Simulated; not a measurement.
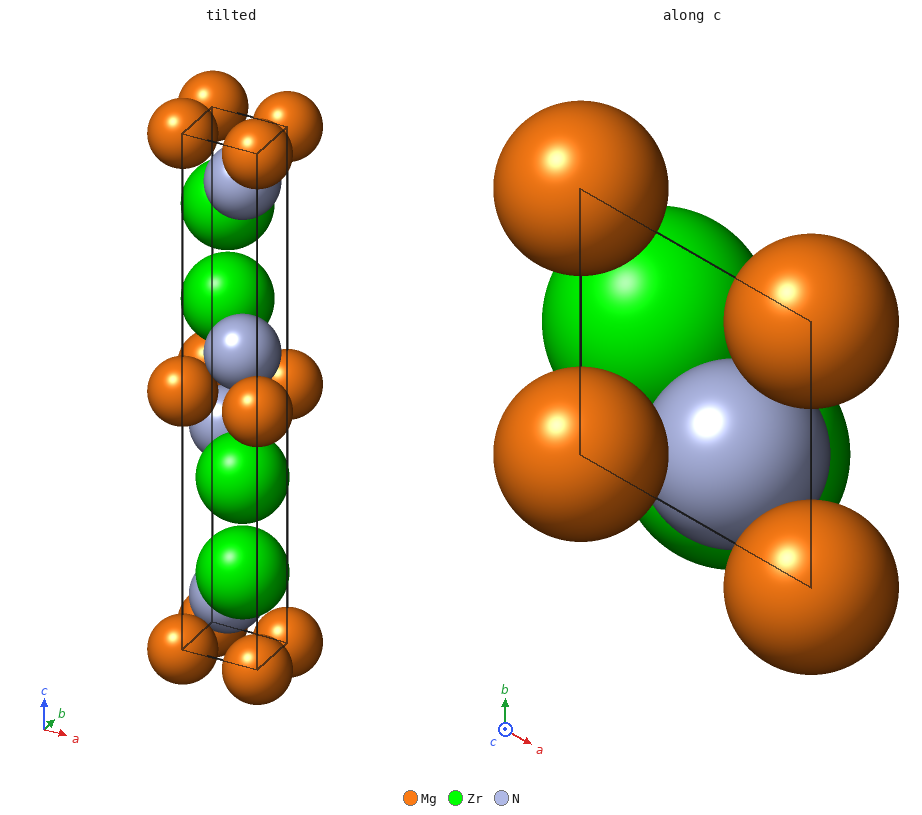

Shown here is a space-filling view of the crystal, taken slightly off an axis and along the c axis. The frame is the conventional unit cell; atoms at its boundary are shown with their periodic copies. Cell: a = 3.21 Å, b = 3.21 Å, c = 15.93 Å, α = 90.00°, β = 90.00°, γ = 120.00°.

The model was built from a structure type filled with these elements by a generator (whether the compound takes this form wasn't checked). Earlier steps of the study, as a rule a relaxation of our own, may have changed the cell and positions, so they can lie some per cent off the listed ones. A calculation with the program used it as input.

**What can be read from this drawing?**

The stoichiometry is MgZr2N2. The lattice is primitive hexagonal and the space group P6_3/mmc (No. 194). The cell has 10 atoms, namely 2 Mg, 4 Zr, 4 N.

Run with an electronic-structure code, DFT PBE, scalar-relativistic, plane waves, PAW and these settings: plane waves up to 420 eV, 12×12×4 k-mesh, Gaussian smearing of 0.1 eV, no spin polarisation.

**Classify it as metallic or gapped, with the value.**

A metal: bands cross the Fermi level.

**Predict the Bader charges.**

Mg +1.69 e; Zr +1.09 e; N -1.94 e.

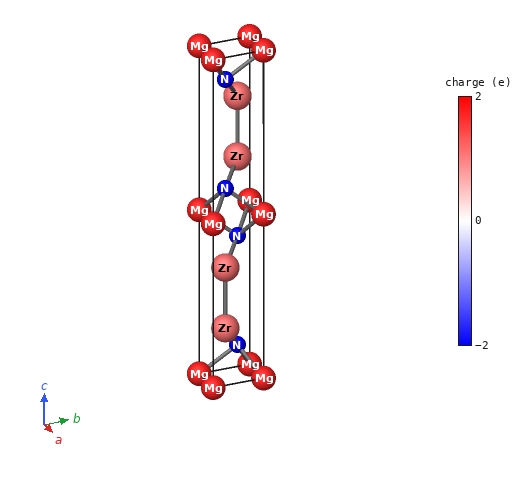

The atoms coloured by those charges. The run's cell of 10 atoms is drawn.

**Is this an equilibrium geometry for the method given?**

Yes. All forces vanish to within 0.01 eV/Å. The pressure is 0.0 GPa, close to zero.

The PBE single point behind this (10 atoms in its input) took 2.3 min (wall time) on one thread of Intel Xeon Platinum 8488C (Sapphire Rapids), with a peak memory of 1 GiB. The command was `dft run input.yaml --threads 1 --pin off --max-ram 2560MiB --backend cpu --events-out ev --progress --plain --runs-dir out`. The host was shared, so the time is rough. The program was a development build.
